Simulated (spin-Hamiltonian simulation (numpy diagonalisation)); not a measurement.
# χT and magnetisation of Eu²⁺

Computed from a spin Hamiltonian for Eu²⁺ in a powder, as isolated centres without exchange between them. Spin S = 7/2; g = 1.9940; D = 57.5 MHz; E = 5.75 MHz. χ is taken as moment over field at 1 T.

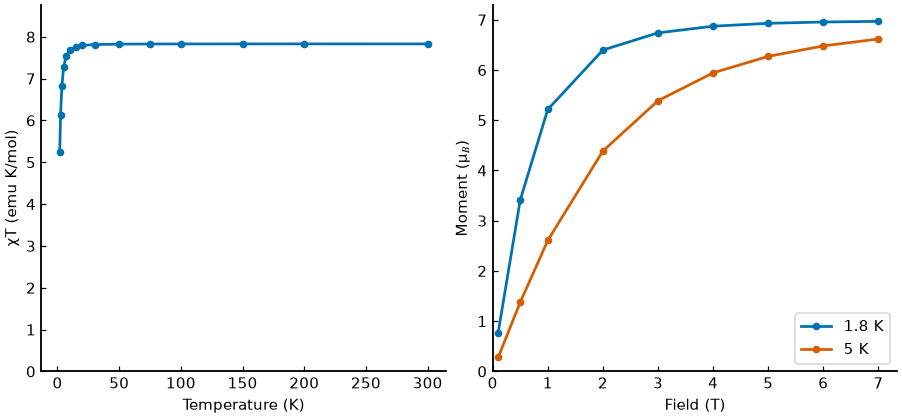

At 300 K χT is 7.831 emu K/mol, an effective moment of 7.91 μ_B. Free spins with S = 7/2 and these g values give the same: N_A μ_B² g² S(S + 1)/3k_B = 7.831. On cooling to 1.8 K it falls by 33 %. The field of 1 T used here begins to saturate the spins at such temperatures, which accounts for it. At 1.8 K and 7 T the moment is 6.97 μ_B, close to the saturation value g S = 6.98 μ_B.
